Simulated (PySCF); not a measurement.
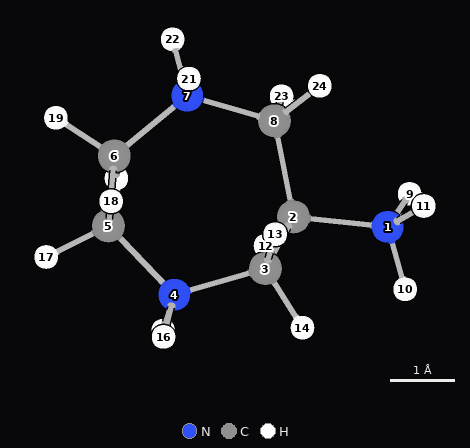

Fig. 1: The input geometry (ball-and-stick view, seen at a tilt; atoms are numbered from 1 in the order of the input). Bond lengths as drawn: C–C 1.52 to 1.55 Å, C–H 1.10 Å, C–N 1.50 to 1.51 Å and H–N 1.03 to 1.04 Å.

## Spin–spin coupling calculation of C5H16N3 (charge +3)

System: C5H16N3, charge +3.
Method: PBE0/pcJ-1 indirect spin-spin coupling, non-relativistic, gas phase (PySCF 2.14.0).

The geometry comes from this level: PBE0-D3(BJ)/def2-SVP. Figures and captions count atoms from 1; the log counts them from 0 in places.

### The input
```
{"job": {"kind": "j", "xc": "PBE0", "basis": "pcJ-1"}, "charge": 3, "multiplicity": 1}
N      2.603334     0.469354    -0.219587
C      1.122909     0.204416    -0.325801
C      0.781597    -1.092696     0.435815
N     -0.453075    -1.758364    -0.086323
C     -1.767140    -1.060023     0.142586
C     -1.867153     0.344123    -0.417896
N     -1.078708     1.369253     0.358490
C      0.398921     1.499690     0.109547
H      2.885976     1.327115    -0.729746
H      3.171507    -0.289409    -0.638683
H      2.943779     0.587072     0.752296
H      0.953924     0.038486    -1.403700
H      0.647651    -0.933740     1.518873
H      1.596945    -1.825892     0.320408
H     -0.346119    -1.986471    -1.089777
H     -0.520828    -2.688688     0.366527
H     -2.542315    -1.677941    -0.340743
H     -1.972646    -1.093237     1.225634
H     -2.926171     0.642776    -0.342630
H     -1.598828     0.429780    -1.483124
H     -1.261264     1.239393     1.367170
H     -1.495365     2.297525     0.163411
H      0.525112     2.259728    -0.677963
H      0.835316     1.911879     1.034396
```

The first line tells a small driver script what to run in PySCF; the rest is the geometry in Å.

Run on 8 threads of Intel Xeon @ 2.50GHz (Skylake/Cascade Lake), 189 GiB of memory available, shared host.

### Log
```
coarse grid: 18536 points
cycle   1  E = -362.7560099885  dE =  2.039e+00  |g| = 4.706e-01  |ddm| = 3.509e+00
cycle   2  E = -362.7599107586  dE = -3.901e-03  |g| = 5.296e-01  |ddm| = 9.674e-01
cycle   3  E = -362.8161134429  dE = -5.620e-02  |g| = 6.116e-02  |ddm| = 3.438e-01
cycle   4  E = -362.8165803217  dE = -4.669e-04  |g| = 3.122e-02  |ddm| = 4.753e-02
cycle   5  E = -362.8167713570  dE = -1.910e-04  |g| = 5.872e-03  |ddm| = 2.165e-02
cycle   6  E = -362.8167786523  dE = -7.295e-06  |g| = 9.682e-04  |ddm| = 5.021e-03
final grid: 174968 points
cycle   7  E = -362.8578244633  dE = -1.531e-04  |g| = 9.870e-03  |ddm| = 3.476e-02
cycle   8  E = -362.8578200403  dE =  4.423e-06  |g| = 1.106e-02  |ddm| = 1.450e-02
cycle   9  E = -362.8578482815  dE = -2.824e-05  |g| = 6.704e-04  |ddm| = 7.740e-03
cycle  10  E = -362.8578483490  dE = -6.748e-08  |g| = 3.319e-04  |ddm| = 7.756e-04
cycle  11  E = -362.8578483682  dE = -1.921e-08  |g| = 1.136e-04  |ddm| = 2.408e-04
cycle  12  E = -362.8578483706  dE = -2.396e-09  |g| = 1.358e-05  |ddm| = 7.047e-05
cycle  13  E = -362.8578483706  dE = -3.070e-11  |g| = 6.324e-06  |ddm| = 1.274e-05
```

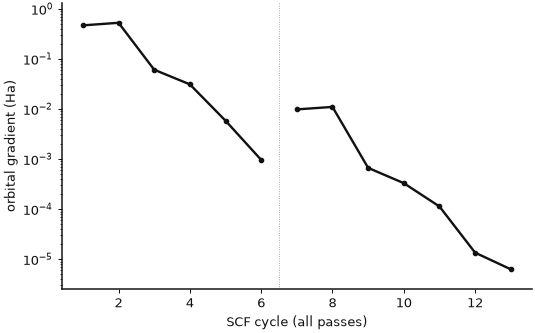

Fig. 2: Convergence of the self-consistent field: orbital gradient against the SCF cycle. The dotted line marks the change from a coarse to the final integration grid. The first 6 cycles use a coarse grid, the final grid takes over at cycle 7, and the field converges after 13 cycles in all.

```
converged SCF energy = -362.8578483706

Indirect spin-spin couplings (Hz)
  i      j    bonds     total        FC       PSO       DSO        SD
  0 N    1 C    1     -7.062    -5.641    -0.351    -0.096    -0.974
  0 N    2 C    2     -1.482    -1.577     0.080    -0.016     0.032
  0 N    3 N    3      1.262     1.267    -0.013    -0.007     0.016
  0 N    6 N    3      1.324     1.329    -0.017    -0.008     0.020
  0 N    7 C    2     -2.528    -2.616     0.069    -0.018     0.037
  0 N    8 H    1    -77.037   -75.499    -1.318    -0.223     0.004
  0 N    9 H    1    -77.742   -76.212    -1.310    -0.223     0.003
  0 N   10 H    1    -76.830   -75.266    -1.337    -0.232     0.006
  0 N   11 H    2      1.811     1.839    -0.078     0.007     0.043
  0 N   12 H    3      0.034     0.019    -0.031     0.027     0.020
  0 N   13 H    3     -3.029    -3.049     0.042    -0.073     0.051
  0 N   14 H    4      0.167     0.162    -0.050     0.053     0.002
  0 N   15 H    4     -0.279    -0.284    -0.118     0.119     0.004
  0 N   20 H    4      0.192     0.187    -0.085     0.089     0.001
  0 N   21 H    4     -0.213    -0.212    -0.123     0.121     0.001
  0 N   22 H    3     -0.075    -0.079    -0.019    -0.005     0.027
  0 N   23 H    3     -2.637    -2.653     0.028    -0.061     0.049
  1 C    2 C    1     37.557    37.909    -0.632     0.280         -
  1 C    3 N    2     -0.929    -1.038     0.112    -0.025     0.022
  1 C    4 C    3      0.063     0.037    -0.002     0.028         -
  1 C    5 C    3      1.393     1.378    -0.047     0.062         -
  1 C    6 N    2     -0.660    -0.706     0.063    -0.022     0.004
  1 C    7 C    1     39.177    39.377    -0.477     0.277         -
  1 C    8 H    2     -1.969    -2.126     0.412    -0.254         -
  1 C    9 H    2     -1.848    -1.968     0.378    -0.258         -
  1 C   10 H    2     -2.950    -3.063     0.388    -0.275         -
  1 C   11 H    1    144.581   143.720    -0.289     1.150         -
  1 C   12 H    2     -3.455    -3.384    -0.094     0.023         -
  1 C   13 H    2     -5.478    -5.474    -0.025     0.020         -
  1 C   14 H    3      1.805     1.825    -0.192     0.172         -
  1 C   15 H    3     10.243    10.253     0.414    -0.425         -
  1 C   16 H    4     -0.264    -0.264     0.243    -0.242         -
  1 C   19 H    4      0.261     0.224    -0.258     0.295         -
  1 C   20 H    3     -0.175    -0.143     0.095    -0.127         -
  1 C   21 H    3      7.494     7.508     0.365    -0.380         -
  1 C   22 H    2     -3.816    -3.745    -0.121     0.050         -
  1 C   23 H    2     -5.753    -5.764    -0.002     0.013         -
  2 C    3 N    1     -5.802    -4.400    -0.339    -0.101    -0.962
  2 C    4 C    2     -1.455    -1.304    -0.163     0.012         -
  2 C    5 C    3      0.801     0.789    -0.007     0.020         -
  2 C    6 N    3     -0.090    -0.102     0.015    -0.016     0.013
  2 C    7 C    2     -1.413    -1.298    -0.154     0.039         -
  2 C    8 H    3     10.475    10.470     0.488    -0.484         -
  2 C    9 H    3      0.983     0.997    -0.086     0.072         -
  2 C   10 H    3      1.473     1.422    -0.037     0.088         -
  2 C   11 H    2     -5.664    -5.625    -0.087     0.048         -
  2 C   12 H    1    148.959   148.101    -0.117     0.974         -
  2 C   13 H    1    147.193   146.347    -0.086     0.932         -
  2 C   14 H    2     -2.960    -3.047     0.306    -0.219         -
  2 C   15 H    2     -2.832    -2.942     0.296    -0.186         -
  2 C   16 H    3      9.203     9.249     0.385    -0.431         -
  2 C   17 H    3      1.354     1.341    -0.017     0.030         -
  2 C   18 H    4     -0.231    -0.222     0.317    -0.326         -
  2 C   21 H    4     -0.388    -0.367     0.364    -0.385         -
  2 C   22 H    3      8.085     8.129     0.304    -0.348         -
  2 C   23 H    3      0.898     0.932    -0.030    -0.004         -
  3 N    4 C    1     -3.284    -1.841    -0.386    -0.099    -0.958
  3 N    5 C    2      0.835     0.807     0.071    -0.014    -0.029
  3 N    6 N    3     -0.030    -0.025    -0.003     0.002    -0.004
  3 N    7 C    3     -0.101    -0.101    -0.003    -0.000     0.003
  3 N    8 H    4     -0.560    -0.564    -0.123     0.128    -0.002
  3 N   11 H    3     -2.447    -2.470     0.083    -0.103     0.043
  3 N   12 H    2      0.323     0.391    -0.098     0.004     0.026
  3 N   13 H    2      1.233     1.265    -0.096     0.009     0.055
  3 N   14 H    1    -76.130   -74.533    -1.257    -0.348     0.007
  3 N   15 H    1    -78.127   -76.639    -1.154    -0.323    -0.011
  3 N   16 H    2     -0.044    -0.011    -0.105     0.023     0.051
  3 N   17 H    2     -0.513    -0.498    -0.065     0.011     0.039
  3 N   18 H    3     -7.456    -7.464    -0.122     0.151    -0.021
  3 N   19 H    3     -2.080    -2.090     0.023    -0.037     0.025
  3 N   21 H    4      0.196     0.187    -0.156     0.158     0.007
  4 C    5 C    1     36.447    37.426    -1.222     0.243         -
  4 C    6 N    2      0.696     0.607     0.117    -0.015    -0.012
  4 C    7 C    3     -0.030    -0.032     0.007    -0.005         -
  4 C   12 H    3      2.090     2.068    -0.074     0.097         -
  4 C   13 H    3      7.264     7.318     0.365    -0.420         -
  4 C   14 H    2     -2.656    -2.744     0.305    -0.217         -
  4 C   15 H    2     -3.009    -3.123     0.303    -0.189         -
  4 C   16 H    1    155.515   154.825    -0.150     0.839         -
  4 C   17 H    1    150.928   150.120    -0.101     0.909         -
  4 C   18 H    2     -1.319    -1.296    -0.006    -0.017         -
  4 C   19 H    2     -4.404    -4.275    -0.021    -0.108         -
  4 C   20 H    3      2.392     2.440    -0.232     0.184         -
  4 C   21 H    3      6.949     7.019     0.382    -0.452         -
  4 C   22 H    4      0.210     0.229     0.249    -0.267         -
  4 C   23 H    4     -0.155    -0.124     0.173    -0.204         -
  5 C    6 N    1     -3.131    -1.632    -0.426    -0.099    -0.974
  5 C    7 C    2     -1.549    -1.460    -0.097     0.008         -
  5 C   13 H    4     -0.255    -0.239     0.303    -0.319         -
  5 C   14 H    3      0.650     0.689    -0.054     0.015         -
  5 C   15 H    3      7.257     7.324     0.411    -0.478         -
  5 C   16 H    2     -0.651    -0.631     0.015    -0.035         -
  5 C   17 H    2     -4.972    -4.829    -0.052    -0.092         -
  5 C   18 H    1    155.100   154.409    -0.155     0.846         -
  5 C   19 H    1    150.642   149.820    -0.109     0.932         -
  5 C   20 H    2     -3.070    -3.222     0.344    -0.191         -
  5 C   21 H    2     -3.073    -3.177     0.298    -0.194         -
  5 C   22 H    3      0.100     0.095     0.125    -0.120         -
  5 C   23 H    3      5.165     5.207     0.352    -0.393         -
  6 N    7 C    1     -5.928    -4.238    -0.583    -0.100    -1.007
  6 N    9 H    4     -0.854    -0.855    -0.127     0.136    -0.008
  6 N   10 H    4      0.174     0.171    -0.056     0.070    -0.010
  6 N   11 H    3     -0.036    -0.029    -0.019     0.003     0.008
  6 N   16 H    3     -7.633    -7.646    -0.123     0.151    -0.015
  6 N   17 H    3     -2.737    -2.746     0.033    -0.050     0.026
  6 N   18 H    2      0.311     0.331    -0.093     0.020     0.054
  6 N   19 H    2     -0.731    -0.669    -0.092     0.010     0.020
  6 N   20 H    1    -76.007   -74.400    -1.263    -0.349     0.004
  6 N   21 H    1    -78.227   -76.730    -1.160    -0.321    -0.016
  6 N   22 H    2      0.884     0.899    -0.080     0.011     0.054
  6 N   23 H    2      0.734     0.807    -0.133     0.006     0.053
  7 C    8 H    3      1.334     1.247    -0.073     0.160         -
  7 C    9 H    3     10.581    10.558     0.512    -0.488         -
  7 C   10 H    3      0.849     0.839    -0.020     0.029         -
  7 C   11 H    2     -4.763    -4.656    -0.156     0.049         -
  7 C   12 H    3      4.315     4.340    -0.190     0.165         -
  7 C   13 H    3      6.417     6.461     0.298    -0.342         -
  7 C   16 H    4     -0.193    -0.194     0.324    -0.323         -
  7 C   18 H    3      8.288     8.316     0.379    -0.407         -
  7 C   19 H    3      2.866     2.843    -0.098     0.121         -
  7 C   20 H    2     -2.926    -2.957     0.239    -0.208         -
  7 C   21 H    2     -3.077    -3.206     0.300    -0.171         -
  7 C   22 H    1    151.518   150.732    -0.119     0.906         -
  7 C   23 H    1    147.073   146.243    -0.097     0.927         -
  8 H    9 H    2    -17.515   -17.350     3.704    -3.869         -
  8 H   10 H    2    -15.879   -15.744     3.833    -3.969         -
  8 H   11 H    3      2.714     2.867     0.208    -0.360         -
  8 H   12 H    4     -0.509    -0.430     1.714    -1.793         -
  8 H   13 H    4      0.212     0.263     1.840    -1.891         -
  8 H   15 H    5      0.280     0.343     1.478    -1.542         -
  8 H   22 H    4     -0.162    -0.207    -1.492     1.537         -
  8 H   23 H    4     -0.339    -0.255    -0.323     0.239         -
  9 H   10 H    2    -15.538   -15.405     3.884    -4.017         -
  9 H   11 H    3      3.228     3.354    -0.041    -0.085         -
  9 H   12 H    4     -0.247    -0.123     0.951    -1.074         -
  9 H   13 H    4     -0.256    -0.315    -1.828     1.887         -
  9 H   20 H    5     -0.195    -0.120     1.290    -1.365         -
  9 H   21 H    5      0.331     0.394     1.452    -1.515         -
  9 H   22 H    4     -0.590    -0.509     1.573    -1.654         -
 10 H   11 H    3     13.921    13.965     3.248    -3.292         -
 10 H   13 H    4     -0.435    -0.344    -0.313     0.222         -
 10 H   22 H    4     -0.297    -0.166     0.930    -1.062         -
 11 H   12 H    3     11.859    11.943     2.338    -2.422         -
 11 H   13 H    3      1.208     1.296     0.432    -0.520         -
 11 H   15 H    4     -0.342    -0.274     1.576    -1.643         -
 11 H   19 H    5      0.289     0.167    -2.207     2.329         -
 11 H   20 H    4     -0.256    -0.137     1.595    -1.715         -
 11 H   21 H    4     -0.527    -0.425     1.067    -1.169         -
 11 H   22 H    3      7.623     7.642    -0.678     0.659         -
 11 H   23 H    3     12.097    12.189     2.299    -2.391         -
 12 H   13 H    2    -18.396   -18.447     1.746    -1.695         -
 12 H   14 H    3     13.564    13.615     3.181    -3.232         -
 12 H   15 H    3      1.845     1.993     0.130    -0.278         -
 12 H   16 H    4     -0.418    -0.337     1.425    -1.506         -
 12 H   17 H    4     -0.228    -0.251    -1.460     1.483         -
 12 H   22 H    4     -0.480    -0.410     1.446    -1.516         -
 12 H   23 H    4     -0.204    -0.202    -0.979     0.977         -
 13 H   14 H    3      2.159     2.307     0.147    -0.296         -
 13 H   15 H    3      4.058     4.180    -0.348     0.226         -
 13 H   16 H    4      1.652     1.691     1.589    -1.628         -
 13 H   17 H    4     -0.542    -0.458     1.222    -1.307         -
 13 H   21 H    5     -0.240    -0.162     1.712    -1.790         -
 13 H   22 H    4      1.285     1.343     1.584    -1.642         -
 13 H   23 H    4     -0.499    -0.416     1.045    -1.129         -
 14 H   15 H    2    -18.841   -18.771     3.088    -3.157         -
 14 H   16 H    3      3.531     3.649    -0.150     0.031         -
 14 H   17 H    3     12.717    12.794     3.119    -3.196         -
 14 H   18 H    4     -0.785    -0.687     1.255    -1.354         -
 15 H   16 H    3      1.945     2.104     0.121    -0.280         -
 15 H   17 H    3      3.379     3.499    -0.228     0.108         -
 15 H   18 H    4      1.131     1.179     1.734    -1.783         -
 15 H   19 H    4     -0.527    -0.442     1.738    -1.822         -
 16 H   17 H    2    -20.159   -20.171     1.918    -1.907         -
 16 H   18 H    3      4.179     4.242    -0.283     0.220         -
 16 H   19 H    3      1.513     1.601     0.381    -0.469         -
 16 H   20 H    4     -0.733    -0.639     1.236    -1.330         -
 16 H   21 H    4      1.001     1.058     1.668    -1.726         -
 16 H   23 H    5      0.199     0.278     1.373    -1.452         -
 17 H   18 H    3      1.950     2.038     0.304    -0.391         -
 17 H   19 H    3     13.371    13.489     2.511    -2.628         -
 17 H   21 H    4     -0.292    -0.196     1.348    -1.444         -
 18 H   19 H    2    -20.577   -20.597     1.855    -1.835         -
 18 H   20 H    3      0.939     1.108     0.488    -0.657         -
 18 H   21 H    3      5.851     5.947    -0.540     0.444         -
 18 H   22 H    4     -0.583    -0.495     1.095    -1.184         -
 18 H   23 H    4      0.422     0.464     1.607    -1.649         -
 19 H   20 H    3     12.989    13.042     3.170    -3.223         -
 19 H   21 H    3      0.659     0.839     0.540    -0.720         -
 19 H   23 H    4     -0.541    -0.464     1.572    -1.649         -
 20 H   21 H    2    -19.465   -19.396     3.024    -3.093         -
 20 H   22 H    3      9.863     9.984     2.739    -2.860         -
 20 H   23 H    3      8.189     8.241    -0.875     0.823         -
 21 H   22 H    3      8.292     8.345    -0.888     0.836         -
 21 H   23 H    3      0.496     0.690     0.835    -1.029         -
 22 H   23 H    2    -17.649   -17.696     1.888    -1.841         -
```

### Summary

| quantity | value |
| --- | --- |
| outcome | converged |
| total energy | −362.857848 hartree |
| HOMO | −23.77 eV |
| LUMO | −12.43 eV |
| wall time | 6.9 min (CPU time 9.2 min) |
| peak memory | 2.1 GiB |
